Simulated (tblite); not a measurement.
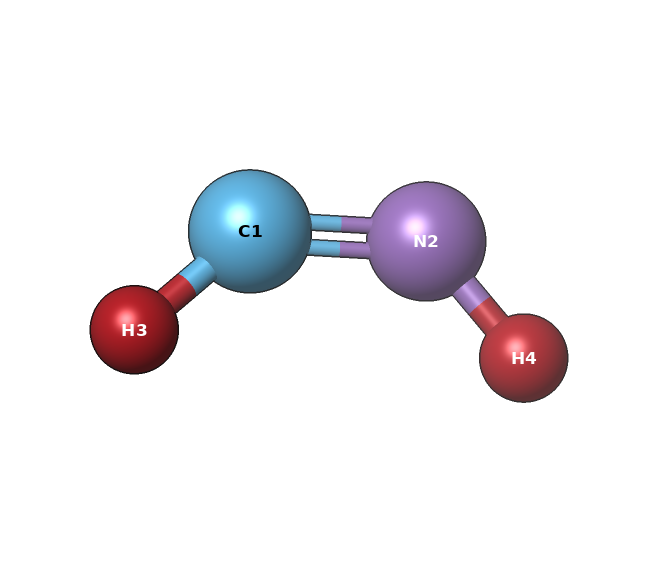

Atoms fade into the background with distance from the viewer. The species is neutral and a spin doublet. The geometry was computed by an optimisation with GFN2-xTB. A GFN2-xTB frequency run at this geometry shows a minimum.

### Find the stereocentres and stereogenic double bonds.

Double bonds: C1=N2.

### What are the Cahn–Ingold–Prelog descriptors?

C1=N2: Z.

Run time: the GFN2-xTB harmonic vibrations run behind this (4 atoms in its input) took 0.03 s (wall time) on one thread of Arm Neoverse V1, with a peak memory of 0.17 GiB. The host was shared with other jobs, which can slow a run.
